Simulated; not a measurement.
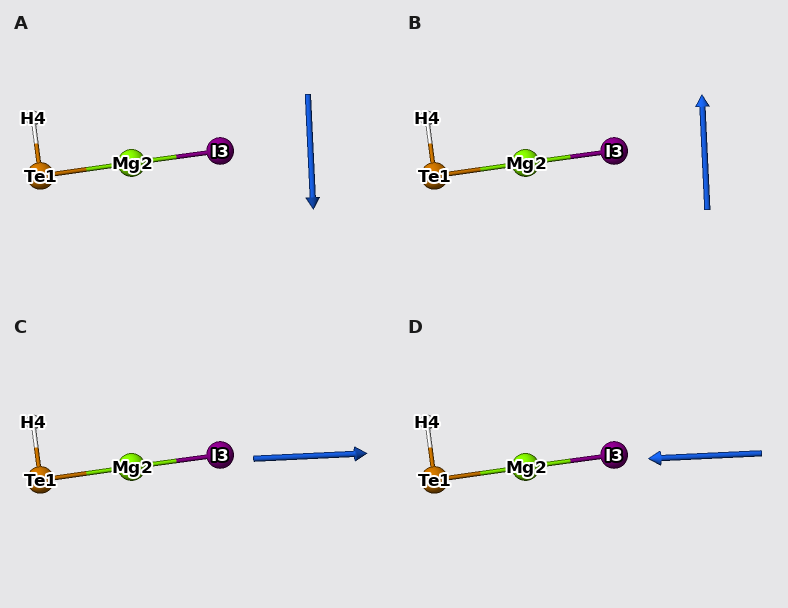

The same molecule four times, each with an arrow. The computed structure is the end point of a PBE0-D4/def2-TZVP optimisation. No frequency run is at hand to confirm it as a minimum. Method: RKS PBE0-D4/def2-TZVP, core potentials on I, Te.

> Which arrow points along the dipole moment, from the negative to the positive end?

D. The dipole moment is 0.77 D; it points from the side of I3 to the side of Te1, H4 (the outermost atoms at the two ends).

Timing: the PBE0-D4/def2-TZVP relaxation behind this (4 atoms in its input) took 29 s (wall time) on 2 threads of Arm Neoverse V1. The host was shared with other jobs. The program was a development build.
